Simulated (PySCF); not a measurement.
```tsv
atom	x (Å)	y (Å)	z (Å)
C	-2.9633	1.3902	-0.2609
O	-1.6164	1.0153	-0.1973
C	-1.4244	-0.3951	-0.2643
B	0.1287	-0.7889	-0.1701
C	0.5337	-2.3218	-0.1516
N	1.0538	0.2530	-0.0890
B	2.4836	0.2618	-0.0084
N	3.1487	1.4820	0.0768
H	-3.5394	0.9555	0.5673
H	-3.4241	1.0732	-1.2065
H	-2.9981	2.4768	-0.1905
H	-1.8615	-0.7732	-1.2038
H	-1.9989	-0.8746	0.5456
H	-0.2630	-2.9730	-0.5036
H	0.7746	-2.6310	0.8641
H	1.4180	-2.5188	-0.7507
H	0.6231	1.1702	-0.0877
H	3.0997	-0.7313	-0.0168
H	4.1475	1.5720	0.1287
H	2.6728	2.3684	0.0962
```

Geometry: GFN2-xTB.

Theory: PBE0/pcSseg-1, SCF density, gas phase, non-relativistic (PySCF 2.14.0).

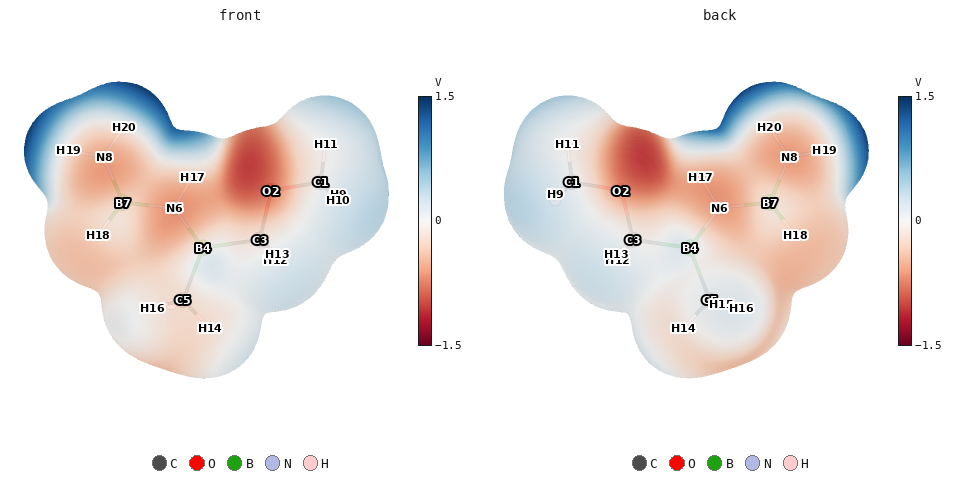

C3H12B2N2O (SMILES COCB(C)NBN). The electrostatic potential painted on the density surface at 0.001 e/bohr³, seen from the front and from behind; red is negative and blue positive.

Q: Where is the surface potential most negative and most positive?

A: The most negative region (about −1.0 V) lies over O2, the most positive (about +1.4 V) over H19 and H20. O2 is a likely acceptor of a hydrogen bond.

Q: How polar is the molecule by this calculation?

A: Its dipole moment is 1.46 D.

Timing: the PBE0/pcSseg-1 NMR shielding run behind this (20 atoms in its input) took 65 s of wall time on one thread of Arm Neoverse N1, with a peak memory of 0.81 GiB. The host was shared with other jobs.
